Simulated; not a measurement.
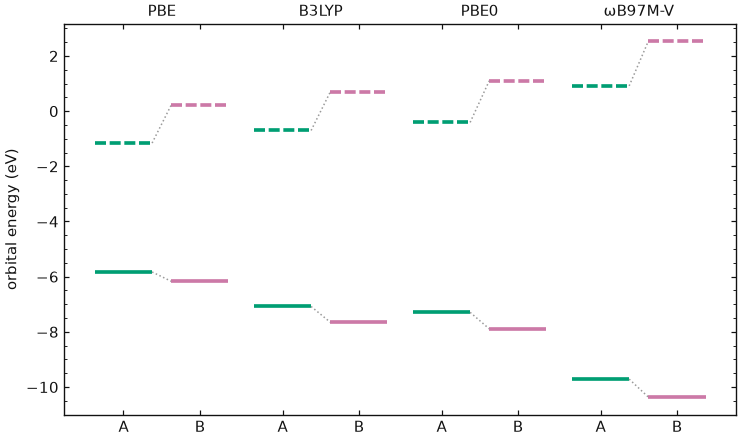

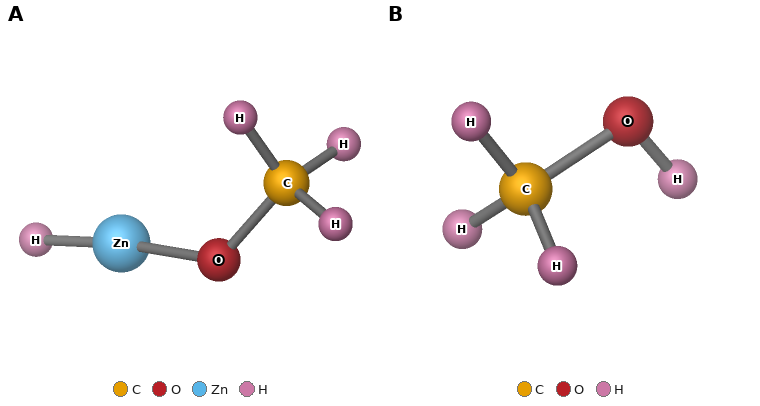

One change: A, CH₄OZn (SMILES C[O][ZnH]), becomes B, CH₄O (SMILES CO). ZnH on O is replaced by H. HOMO (solid) and LUMO (dashed) computed in def2-TZVPP at PBE0-D4/def2-TZVP geometries, both minima by their frequencies, gas phase. Empty levels above zero depend strongly on the basis.

What does the change do to HOMO and LUMO?

Answer. PBE: the HOMO falls by 0.34 eV, the LUMO rises by 1.38 eV, and the separation goes from 4.67 to 6.39 eV. B3LYP: the HOMO falls by 0.57 eV, the LUMO rises by 1.39 eV, and the separation goes from 6.38 to 8.34 eV. PBE0: the HOMO falls by 0.60 eV, the LUMO rises by 1.51 eV, and the separation goes from 6.89 to 8.99 eV. ωB97M-V: the HOMO falls by 0.65 eV, the LUMO rises by 1.61 eV, and the separation goes from 10.63 to 12.89 eV.

Do the functionals agree on the effect?

Answer. They agree on the direction for both levels; the HOMO shift lies between −0.65 and −0.34 eV and the LUMO shift between 1.38 and 1.61 eV, while the separations themselves differ by up to 6.5 eV between functionals.
